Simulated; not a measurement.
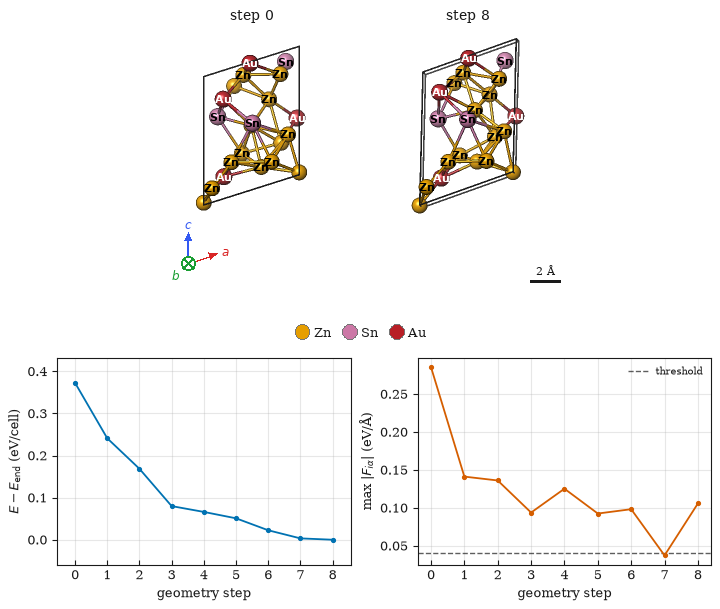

First and last geometry of a relaxation of crystalline Zn₁₃Sn₃Au₄ (a generated structure, set up in P1) (coarse preliminary run), with the history of the run. Style: ball-and-stick. Shown: the cell of the calculation (origin shifted), along the b axis.

Case: elements placed on the bcc lattice with unlike neighbours, relaxed further on a centred mesh.

Computed with an electronic-structure code, DFT PBE, scalar-relativistic, plane waves, PAW. Set-up: plane-wave cutoff 420 eV; k-point mesh 3 × 3 × 3; occupations gaussian; smearing width 0.1 eV; no spin polarisation; cell and atoms relaxed; force threshold 0.04 eV/Å; at most 25 steps.

Read the history and describe the run.

Answer. The run was cut off at its time limit before the relaxation converged, so the last structure is only a point on the way. Over 8 geometry steps the energy falls by 0.373 eV per cell of the calculation. The largest force component goes from 0.29 to 0.11 eV/Å. Pressure: 0.32 GPa at the start and −0.05 GPa at the end. The atom that moves furthest relative to the cell is a Zn atom (0.98 Å roughly along [1 −1 2]). Largest moves by element: Zn 0.98 Å, Sn 0.40 Å, Au 0.28 Å. Cell: a 6.762 → 6.685 Å (−1.1 %), b 6.769 → 6.700 Å (−1.0 %), c 8.941 → 9.184 Å (+2.7 %), α 75.7° → 79.2°, β 72.9° → 69.2°, γ 89.9° → 88.0°. Volume −0.1 %. Among the contacts that change: Zn–Zn 3.999 → 2.700 Å, Zn–Zn 2.791 → 3.931 Å, Zn–Zn 3.545 → 2.765 Å, Zn–Zn 2.633 → 3.320 Å. Among the angles between lasting bonds that change: Zn–Zn–Sn 173.3° → 135.1°, Zn–Zn–Sn 125.9° → 162.4°, Zn–Zn–Au 174.2° → 138.6°. The space group stays P1 (No. 1). The run took 2.1 min on 4 threads of AMD EPYC 9R45 96-Core Processor (Zen 5), on a shared host, peak memory 1.9 GiB.
